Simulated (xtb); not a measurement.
# One shape, several levels: C2H5FSSi (SMILES CC(=S)[SiH2]F)

Wanted: a comparison of 3 runs (GFN-FF, GFN0-xTB, GFN1-xTB) of C2H5FSSi. 

The calculation is run with xtb 6.7.1.

**1. The structure to begin with**

C2H5FSSi: 10 atoms, total charge 0, spin state singlet. SMILES: `CC(=S)[SiH2]F`. Geometry: relaxed at GFN2-xTB. This is one conformer, not always the lowest.

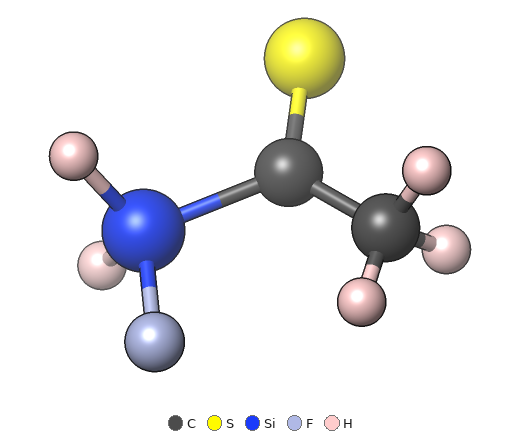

The structure, seen from a chosen angle (carbon dark grey, sulfur yellow, silicon blue, fluorine light blue, hydrogen pink).

**2. Energy and gradient at GFN-FF (run 1)**

xcontrol reads:

```
$chrg 0
$spin 0
$end
```

input.xyz reads:

```xyz
10

C     -0.26874000    -1.41584000     0.18929000
C      0.62314000    -0.24523000    -0.03334000
S      2.23865000    -0.44656000    -0.16968000
Si    -0.05772000     1.51949000    -0.16833000
F     -1.65722000     1.39267000    -0.00246000
H     -1.31158000    -1.11889000     0.26731000
H     -0.15785000    -2.12708000    -0.63032000
H      0.02621000    -1.93969000     1.09943000
H      0.16686000     2.05294000    -1.49917000
H      0.39826000     2.32819000     0.94726000
```

Run with:

```sh
xtb input.xyz --grad --input xcontrol --gfnff -P 1 > input.out
```

The program printed:

```text
* xtb version 6.7.1
[...]
         ::                     SUMMARY                     ::
         :::::::::::::::::::::::::::::::::::::::::::::::::::::
         :: total energy              -1.267331539096 Eh    ::
         :: gradient norm              0.052330168754 Eh/a0 ::
         ::.................................................::
         :: bond energy               -1.307168677393 Eh    ::
         :: angle energy               0.015877814376 Eh    ::
         :: torsion energy             0.000276660956 Eh    ::
         :: repulsion energy           0.064269645746 Eh    ::
         :: electrostat energy        -0.035239994123 Eh    ::
         :: dispersion energy         -0.005227718788 Eh    ::
         :: HB energy                 -0.000000064906 Eh    ::
         :: XB energy                  0.000000000000 Eh    ::
         :: bonded atm energy         -0.000119204965 Eh    ::
         :: external energy            0.000000000000 Eh    ::
         :: add. restraining           0.000000000000 Eh    ::
         :: total charge               0.000000000000 e     ::
[...]
molecular dipole:
                 x           y           z       tot (Debye)
 q only:        0.486      -0.355      -0.003       1.531
           -------------------------------------------------
          | TOTAL ENERGY               -1.267331539096 Eh   |
          | GRADIENT NORM               0.052330168754 Eh/α |
           -------------------------------------------------
########################################################################
[WARNING] Runtime exception occurred
-1- gfnff_setup: Could not read topology file.
########################################################################
[...]
```

Standard error:

```text
normal termination of xtb
```

Run time: 0.03 s. Hardware: 1 thread of Intel Xeon 6975P-C (Granite Rapids), shared host.

**3. Energy and forces at GFN0-xTB (run 2)**

struc.tmol reads:

```
$coord
     -0.507844998732     -2.675549836290      0.357706258130  c
      1.177563937299     -0.463417537542     -0.063003468995  c
      4.230435388893     -0.843876098213     -0.320648728827  s
     -0.109074991913      2.871419949108     -0.318097598558  si
     -3.131691928252      2.631764881983     -0.004648726267  f
     -2.478526990537     -2.114395663583      0.505142690374  h
     -0.298293268772     -4.019598645169     -1.191132170874  h
      0.049529721726     -3.665482866675      2.077621593197  h
      0.315319701155      3.879494350289     -2.833020714255  h
      0.752602326393      4.399641466092      1.790061968813  h
$end
```

Run with:

```sh
xtb struc.tmol --grad -c 0 --gfn 0 > xtb.out 2> xtb.err
```

The program printed:

```text
* xtb version 6.7.1
[...]
          :  # basis functions                  42          :
[...]
          :  # electrons                        30          :
[...]
 Zeroth order Hamiltonian       ...        0 min,  0.000 sec ( 11.133%)
[...]
         ::                     SUMMARY                     ::
         :::::::::::::::::::::::::::::::::::::::::::::::::::::
         :: total energy             -15.951460717946 Eh    ::
         :: gradient norm              0.020710179645 Eh/a0 ::
         :: HOMO-LUMO gap              1.571547176234 eV    ::
         ::.................................................::
         :: H0 energy                -16.020435004490 Eh    ::
         :: repulsion energy           0.154142581059 Eh    ::
         :: electrostat energy        -0.082389137817 Eh    ::
         :: -> Gsolv                   0.000000000000 Eh    ::
         ::    -> Gsasa                0.000000000000 Eh    ::
         ::    -> Gshift               0.000000000000 Eh    ::
         :: dispersion energy         -0.002779156698 Eh    ::
         :: short-range corr.         -0.000000000000 Eh    ::
         :: add. restraining           0.000000000000 Eh    ::
         :: total charge              -0.000000000000 e     ::
         :::::::::::::::::::::::::::::::::::::::::::::::::::::
[...]
        15        2.0000           -0.3851930             -10.4816 (HOMO)
        16                         -0.3274397              -8.9101 (LUMO)
[...]
     #   Z          covCN         q      C6AA      α(0)
     1   6 c        3.811    -0.276    29.225     7.789
     2   6 c        2.829    -0.155    33.748     9.489
     3  16 s        1.158    -0.082   142.279    20.174
     4  14 si       3.554     0.571   136.429    21.707
     5   9 f        0.705    -0.292    12.293     4.040
     6   1 h        0.925     0.132     1.521     1.929
     7   1 h        0.924     0.129     1.540     1.941
     8   1 h        0.924     0.129     1.539     1.940
     9   1 h        0.921    -0.078     4.847     3.443
    10   1 h        0.921    -0.078     4.847     3.443
[...]
     #   Z sym  total        # sym  WBO       # sym  WBO       # sym  WBO
 ---------------------------------------------------------------------------
     1   6 c    3.979 --     2 c    1.026     6 h    0.972     8 h    0.956
                             7 h    0.956
     2   6 c    3.778 --     3 s    1.837     1 c    1.026     4 si   0.870
     3  16 s    2.070 --     2 c    1.837     4 si   0.136
     4  14 si   3.894 --     5 f    1.060     9 h    0.894    10 h    0.894
                             2 c    0.870     3 s    0.136
     5   9 f    1.097 --     4 si   1.060
     6   1 h    0.989 --     1 c    0.972
     7   1 h    0.986 --     1 c    0.956
     8   1 h    0.986 --     1 c    0.956
     9   1 h    0.923 --     4 si   0.894
    10   1 h    0.923 --     4 si   0.894
 ---------------------------------------------------------------------------
[...]
          | TOTAL ENERGY              -15.951460717946 Eh   |
          | GRADIENT NORM               0.020710179645 Eh/α |
          | HOMO-LUMO GAP               1.571547176234 eV   |
           -------------------------------------------------
[...]
```

Standard error:

```text
normal termination of xtb
```

It took 0.029 s on 1 thread of Intel Xeon 6975P-C (Granite Rapids), shared host.

**4. Energy and forces at GFN1-xTB (run 3)**

start.xyz reads:

```xyz
10

C     -0.26874000    -1.41584000     0.18929000
C      0.62314000    -0.24523000    -0.03334000
S      2.23865000    -0.44656000    -0.16968000
Si    -0.05772000     1.51949000    -0.16833000
F     -1.65722000     1.39267000    -0.00246000
H     -1.31158000    -1.11889000     0.26731000
H     -0.15785000    -2.12708000    -0.63032000
H      0.02621000    -1.93969000     1.09943000
H      0.16686000     2.05294000    -1.49917000
H      0.39826000     2.32819000     0.94726000
```

Run with:

```sh
xtb start.xyz --grad --uhf 0 --json --gfn 1 | tee out.txt
```

The program printed:

```text
* xtb version 6.7.1
[...]
          :  # basis functions                  42          :
[...]
          :  # electrons                        30          :
[...]
          :  Hamiltonian                  GFN1-xTB          :
[...]
          :  net charge                          0          :
          :  unpaired electrons                  0          :
[...]
   *** convergence criteria satisfied after 11 iterations ***
[...]
         ::                     SUMMARY                     ::
         :::::::::::::::::::::::::::::::::::::::::::::::::::::
         :: total energy             -17.659386292995 Eh    ::
         :: gradient norm              0.025299195369 Eh/a0 ::
         :: HOMO-LUMO gap              1.618046632775 eV    ::
         ::.................................................::
         :: SCC energy               -17.789357580770 Eh    ::
         :: -> electrostatic           0.016685534165 Eh    ::
         :: repulsion energy           0.133778492531 Eh    ::
         :: dispersion energy         -0.003807204756 Eh    ::
         :: halogen bond corr.         0.000000000000 Eh    ::
         :: add. restraining           0.000000000000 Eh    ::
         :: total charge              -0.000000000000 e     ::
         :::::::::::::::::::::::::::::::::::::::::::::::::::::
[...]
        15        2.0000           -0.3816289             -10.3847 (HOMO)
        16                         -0.3221668              -8.7666 (LUMO)
[...]
     #   Z sym  total        # sym  WBO       # sym  WBO       # sym  WBO
 ---------------------------------------------------------------------------
     1   6 C    3.997 --     2 C    1.031     6 H    0.977     8 H    0.960
                             7 H    0.960
     2   6 C    3.887 --     3 S    1.780     1 C    1.031     4 Si   0.995
     3  16 S    2.131 --     2 C    1.780     4 Si   0.220
     4  14 Si   4.383 --     5 F    1.270     2 C    0.995     9 H    0.928
                            10 H    0.928     3 S    0.220
     5   9 F    1.314 --     4 Si   1.270
     6   1 H    1.008 --     1 C    0.977
     7   1 H    1.011 --     1 C    0.960
     8   1 H    1.011 --     1 C    0.960
     9   1 H    0.995 --     4 Si   0.928
    10   1 H    0.995 --     4 Si   0.928
 ---------------------------------------------------------------------------
[...]
          | TOTAL ENERGY              -17.659386292995 Eh   |
          | GRADIENT NORM               0.025299195369 Eh/α |
          | HOMO-LUMO GAP               1.618046632775 eV   |
           -------------------------------------------------
[...]
```

Standard error:

```text
normal termination of xtb
```

Run time: 0.034 s. Hardware: 1 thread of Intel Xeon 6975P-C (Granite Rapids), shared host.

**5. Overview of the runs**

```
run     level  energy (Eh)  dipole moment (D)  dispersion energy (kJ/mol)  largest force (eV/Å)  wall time
  1    GFN-FF    -1.267332               1.53                      -13.73                 1.629     0.03 s
  2  GFN0-xTB   -15.951461               1.41                       -7.30                 0.585    0.029 s
  3  GFN1-xTB   -17.659386               0.45                      -10.00                 0.710    0.034 s
```

**6. Summary of results**

| quantity | value |
| --- | --- |
| run 3: total energy | -17.65939 Eh |
| run 3: dipole moment | 0.45 D |
| run 3: HOMO energy | -10.38 eV |
| run 3: LUMO energy | -8.77 eV |
| run 3: HOMO–LUMO gap | 1.62 eV |
| run 3: dispersion energy | -10.00 kJ/mol |
| run 3: largest force on an atom | 0.710 eV/Å |

What this shows: The dipole moment runs from 0.45 D (GFN1-xTB) to 1.53 D (GFN-FF). All runs together took 0.093 s, the longest 0.034 s.
